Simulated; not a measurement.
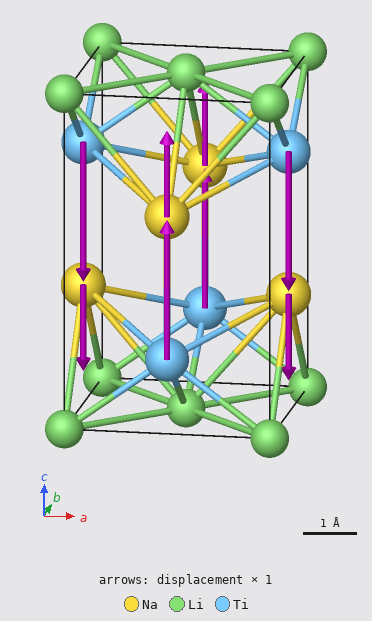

A relaxation of a crystal of NaLiTi (built on the LiBeAs type) (coarse preliminary run). The starting structure is drawn; purple arrows show the displacements (the part carried along by the change of the cell is left out), at their true length.

A ball-and-stick model of the cell of the calculation, seen slightly off an axis.

Case: LiBeAs type (P4/nmm, No. 129).

These are results of DFT PBE, scalar-relativistic, plane waves, PAW, not measurements.

Input file:
```yaml
crystal:
  lattice:
    - [3.9497710327, 0.0, 0.0]
    - [0.0, 3.9497710327, 0.0]
    - [0.0, 0.0, 6.5520474933]
  atoms:
    - { symbol: Na, position: [0.0, 0.5, 0.353] }
    - { symbol: Na, position: [0.5, 0.0, 0.647] }
    - { symbol: Li, position: [0.0, 0.0, 0.0] }
    - { symbol: Li, position: [0.5, 0.5, 0.0] }
    - { symbol: Ti, position: [0.0, 0.5, 0.7783] }
    - { symbol: Ti, position: [0.5, 0.0, 0.2217] }
basis:
  ecutwfc: 420
kpoints:
  mp_grid: { grid: [4, 4, 4] }
hamiltonian:
  xc: pbe
scf:
  occupations: { method: gaussian, width: 0.1 }
  lower_state_search: "off"
output:
  forces: true
  stress: true
  eigenvalues: true
relax:
  adjacent_minimum: "off"
  f_tol: 0.04
  max_steps: 70
  cell: { stress_tol: 0.4 }
```

Run as
```bash
dft run input.yaml --threads 1 --pin off --max-ram 2560MiB --backend cpu --events-out ev --progress --plain --runs-dir out
```

**Describe the change and its energy.**

The largest moves relative to the cell, 2.73 Å, are those of Ti5 and Ti6. Ti5 goes along −c. By element the largest moves are Ti 2.73 Å, Na 1.69 Å. Li stays in place. Cell: a = b 3.950 → 3.245 Å (−17.8 %), c 6.552 → 12.696 Å (+93.8 %). Volume +30.8 %. Among the contacts that change: Li3–Ti5 2.452 → 5.776 Å, Ti5–Ti6 4.593 → 2.803 Å, Na1–Ti5 2.787 → 4.357 Å, Na1–Na1 3.950 → 3.245 Å. New bonds form, among them: Ti5–Ti6 (4.59 → 2.80 Å). Bonds break, among them: Li3–Ti5 (2.45 → 5.78 Å), Li3–Ti6 (2.45 → 5.78 Å), Li4–Ti5 (2.45 → 5.78 Å), Li4–Ti6 (2.45 → 5.78 Å). Among the angles between lasting bonds that change: Na1–Ti6–Na1 145.8° → 79.8°. The space group stays P4/nmm (No. 129). Over 34 accepted moves (38 points after the start) the energy falls by 815 meV per atom. Largest force component: 0.25 eV/Å at the start, 0.0057 eV/Å at the end. Pressure: 11.74 GPa at the start and 0.00 GPa at the end. At 4 points the geometry stayed and the basis and grid were re-selected for the new cell (energy shift of 57.6 meV per atom at most each time).

Limits of the set-up: the k-point mesh is coarse for a cell with partly filled bands.

Run time: the PBE cell relaxation behind this (6 atoms in its input) needed 2.9 min of wall time on one thread of Arm Neoverse V1, with a peak memory of 0.41 GiB. The host was shared with other jobs. The program was a development build.
